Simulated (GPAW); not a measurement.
# Eigenchannels: Rh chain with one N atom in line

The transmission of a Rh chain with one N atom in line is taken apart here into eigenchannels, independent ways through the junction (PBE in GPAW, DZP basis). They are numbered by size at each energy, so that one number can stand for different waves at different energies. At some energies further channels pass something, which are left out here. Both spins are treated alike.

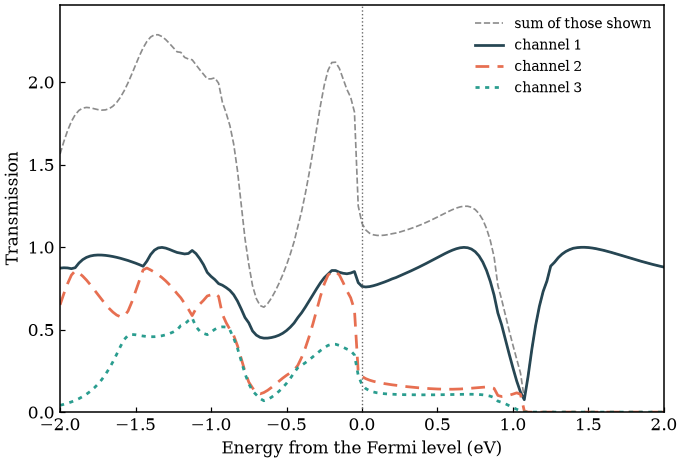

At the Fermi level channel 1, channel 2 and channel 3 pass 0.76, 0.22 and 0.17 of an electron wave for each spin; at low temperature one of them carries about 65 % of the current. The leads are straight, evenly spaced chains, which a free chain of such atoms needn't be. Between the leads the chain isn't straight: an atom stands 0.5 Å off the axis.

Values given without a source come from calculations.

Measured cost: 9.5 min on 1 thread of Intel Xeon Platinum 8375C at 2.90GHz (Ice Lake), shared host (GPAW, transmission, PBE, LCAO, Rh16N, 17 atoms, k-mesh 1×1×2, basis dzp, transverse mesh 1×1).
